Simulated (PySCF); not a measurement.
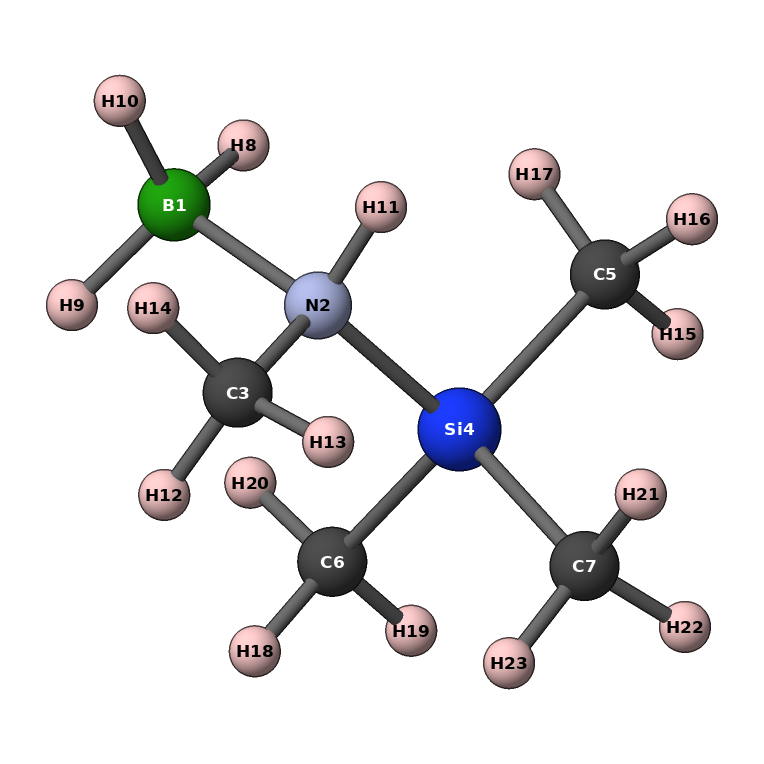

The questions are on isotropic NMR shieldings of the H atoms. Computed geometry: GFN2-xTB optimisation. No frequency run is at hand to confirm it as a minimum. Method: GIAO PBE0/pcSseg-1 NMR shielding, non-relativistic, gas phase (PySCF 2.14.0).

Give the isotropic NMR shieldings of the H atoms atom by atom.

| atom | σ (ppm) |
| --- | --- |
| H8 | 29.66 |
| H9 | 30.02 |
| H10 | 29.69 |
| H11 | 30.23 |
| H12 | 29.43 |
| H13 | 29.42 |
| H14 | 28.92 |
| H15 | 31.69 |
| H16 | 31.73 |
| H17 | 30.67 |
| H18 | 31.47 |
| H19 | 31.87 |
| H20 | 30.57 |
| H21 | 31.76 |
| H22 | 31.64 |
| H23 | 31.42 |

The geometry is semi-empirical. Around B, Si such bond lengths and angles can be off by a tenth of an ångström or more and by several degrees, and values that hang on the shape move with them.

Cost: the PBE0/pcSseg-1 NMR shielding run behind this (23 atoms in its input) took 79 s of wall time on one thread of Arm Neoverse N1, with a peak memory of 1 GiB. The host was shared, so the time is rough.
